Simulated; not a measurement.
```xyz
7
charge 0, multiplicity 1
C    -0.0643    0.0305   -0.0479
Si   -0.9164    1.4419   -0.3060
Si    0.8703   -1.3026    0.2568
F     0.4838   -2.8004   -0.1058
H    -0.8033    2.2687   -1.5308
H    -1.8802    2.0194    0.6605
H     2.1921   -1.3668    0.8987
```

Work out the structure from the coordinates.

It has 7 atoms: 1 carbon, 3 hydrogen, 1 fluorine and 2 silicon (CH₃FSi₂). The point group is Cs. Coordination: 1 C linear; 2 Si trigonal planar.

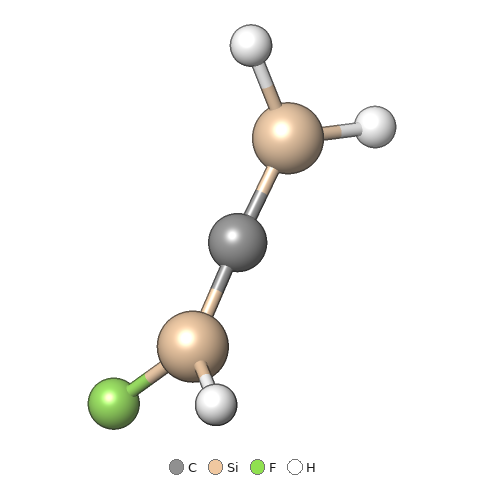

Source: calculation with the program.

Cost: the B3LYP-D4/def2-TZVPP run behind this (7 atoms in its input) took 1.9 s of wall time on 2 threads of Intel Xeon Platinum 8488C. The host was shared, and the program was a development build.
